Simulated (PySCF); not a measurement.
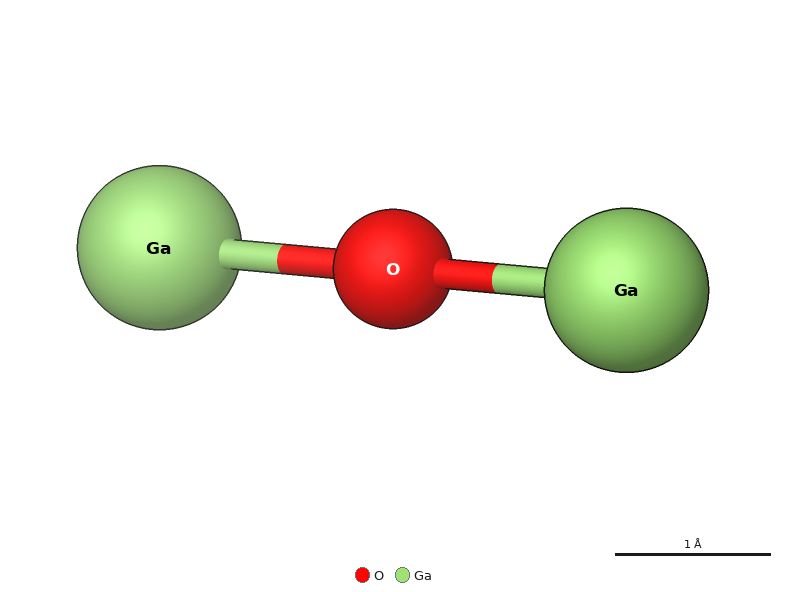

Ball-and-stick drawing of a structure. Every bond is drawn as one stick, whatever its order.

Give the formula.

Ga2O, 3 atoms: 2 gallium and 1 oxygen.

What is the point group of this geometry?

D∞h.

Count the bonded pairs by element.

2 Ga–O. Sticks follow a distance rule.

More results for the same structure follow; atom numbers are the same in all pictures, views and colours differ. The geometry was computed by an optimisation with B3LYP/def2-TZVP.

## Geometry

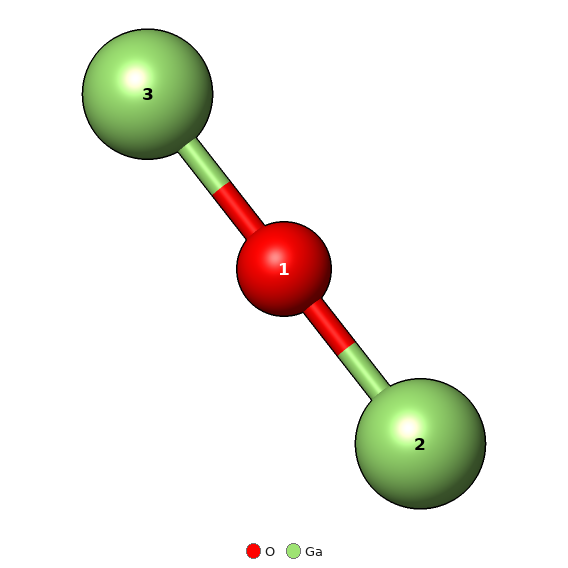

Atoms carry their numbers in the input.

What is the geometry at O1?

O1 has 2 neighbours (Ga2 at 1.81, Ga3 at 1.81 Å); the arrangement is linear.

## Thermal motion

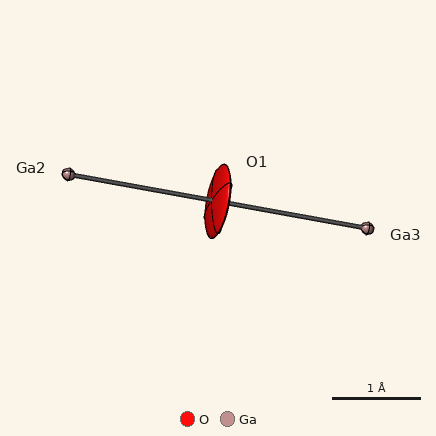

Displacement ellipsoids at the 50 % level, from the internal vibrations of the free molecule (harmonic, no overall translation or rotation; no half-axis is drawn under 0.075 Å). Vibrations computed with RKS-based B3LYP, O def2-TZVP, Ga def2-TZVP; non-relativistic; density fitting (PySCF 2.14.0). Temperature: 298 K.

Which atom has the largest mean-square displacement?

O1, with U_eq = 0.0519 Å².

Give the displacement parameters, one line for each set of equivalent atoms.

```csv
atom,U_eq (Å²),rms amplitudes (Å)
O1,0.0519,"0.034, 0.278, 0.278"
"Ga2, Ga3",0.00093,"0.027, 0.032, 0.032"
```

## Electronic properties

Method: RKS-based B3LYP, O def2-TZVP, Ga def2-TZVP; non-relativistic; density fitting (PySCF 2.14.0).

Estimate the HOMO energy (Kohn–Sham orbital).

−6.19 eV.

What is the LUMO energy (Kohn–Sham orbital)?

−1.28 eV.

What is the ideal-gas entropy at 298 K (rigid rotor, harmonic)?

287.3 J/(mol K).

Estimate the mean static polarisability.

74.0 bohr³.

## Charges

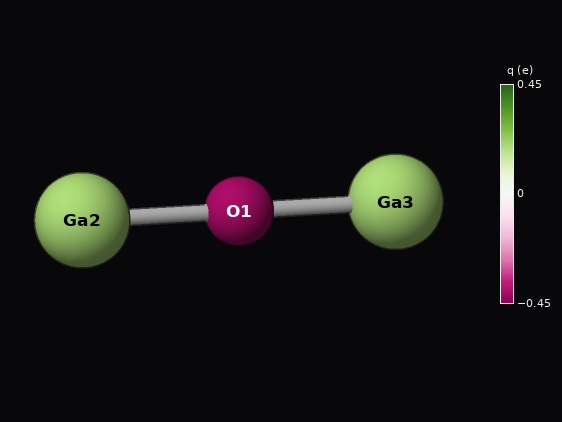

Atoms are coloured by their Mulliken charges. Level of theory: RKS-based B3LYP, O def2-TZVP, Ga def2-TZVP; non-relativistic; density fitting (PySCF 2.14.0).

List the Mulliken charges.

| atom | value (e) |
| --- | --- |
| O1 | −0.41 |
| Ga2 | 0.20 |
| Ga3 | 0.20 |

## Vibrations

Harmonic vibrations computed with RKS-based B3LYP, O def2-TZVP, Ga def2-TZVP; non-relativistic; density fitting (PySCF 2.14.0) at a stationary point of the same level.

How many vibrational modes are there, and where do they lie?

4 modes: 71, 71, 289, 825 cm⁻¹.

Mulliken values depend strongly on the basis set and can even reverse the polarity of a bond.

Timing: the PySCF run behind this (3 atoms in its input) took 16 s of wall time on 4 threads of Arm Neoverse V1. The host was shared with other jobs, which can slow a run.
